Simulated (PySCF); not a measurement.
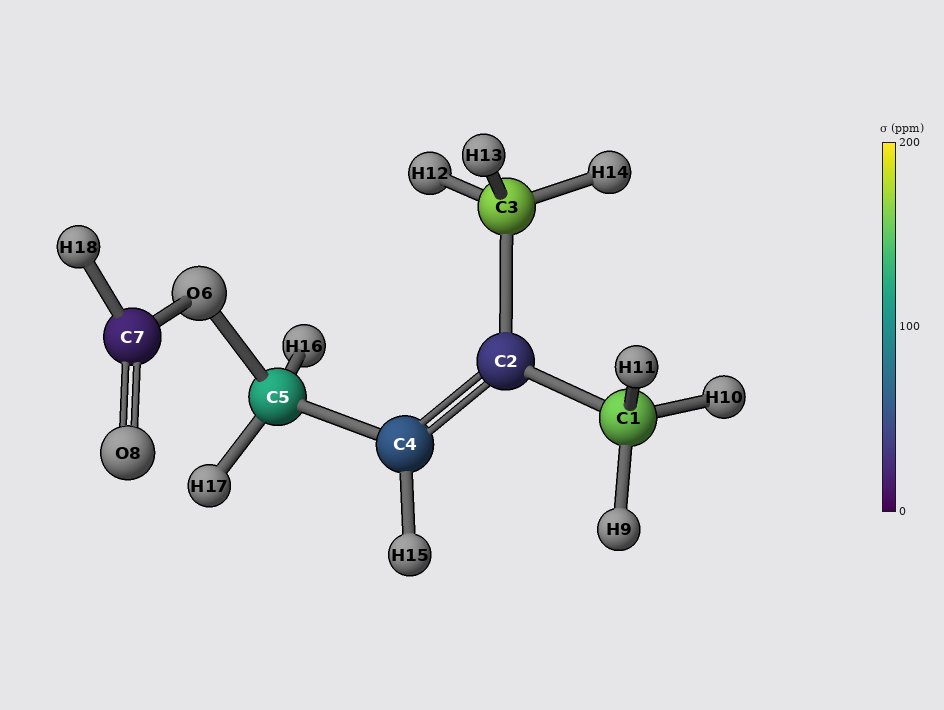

Atoms are coloured by their isotropic NMR shieldings (C only, the others grey). Geometry: an end point of a reaction path computed with GFN2-xTB. Method: GIAO PBE0/pcSseg-1 NMR shielding, non-relativistic, gas phase (PySCF 2.14.0).

> Which C atom is the most shielded (lowest chemical shift)?

C3 (164.8 ppm).

> Which C atom is the least shielded (highest chemical shift)?

C7 (22.3 ppm).

> How wide is the range of C shifts?

142.5 ppm.

List the isotropic NMR shieldings of the C atoms.

```tsv
atom	σ (ppm)
C1	158.6
C2	36.5
C3	164.8
C4	57.9
C5	123.7
C7	22.3
```

The PBE0/pcSseg-1 NMR shielding run behind this (18 atoms in its input) took 27 s of wall time on one thread of Intel Xeon at 2.6 GHz, with a peak memory of 0.84 GiB. The host was shared with other jobs, which can slow a run.
